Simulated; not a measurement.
# Counting the atoms in a cell of CdTe

CdTe, cubic, space group Pm3̄m (No. 221); a = 3.699 Å. The picture shows the structure after relaxing cell and atoms with PBEsol.

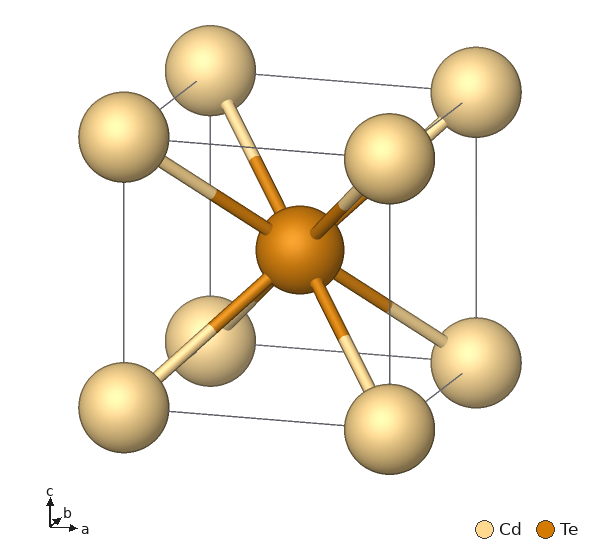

An atom on a face belongs half to this cell, one on an edge a quarter and one at a corner an eighth, since the neighbouring cells share it. That gives:

```
element        place  drawn  share of each  atoms
     Cd  at a corner      8            1/8      1
     Te       inside      1              1      1
```

So the cell holds 1 Cd and 1 Te, which is one formula unit of CdTe.

Its volume is 50.63 Å³ and the atoms in it weigh 240.01 u, so the density is 240.01 × 1.6605 / 50.63 = 7.87 g/cm³.

This arrangement was built for the calculation; it isn't taken from a measured crystal.

Measured cost: 6.7 s on 4 threads of Arm Neoverse V1, shared host (cell relaxation, PBEsol, CdTe, 2 atoms, k-mesh 12×12×12, cutoff 420 eV).
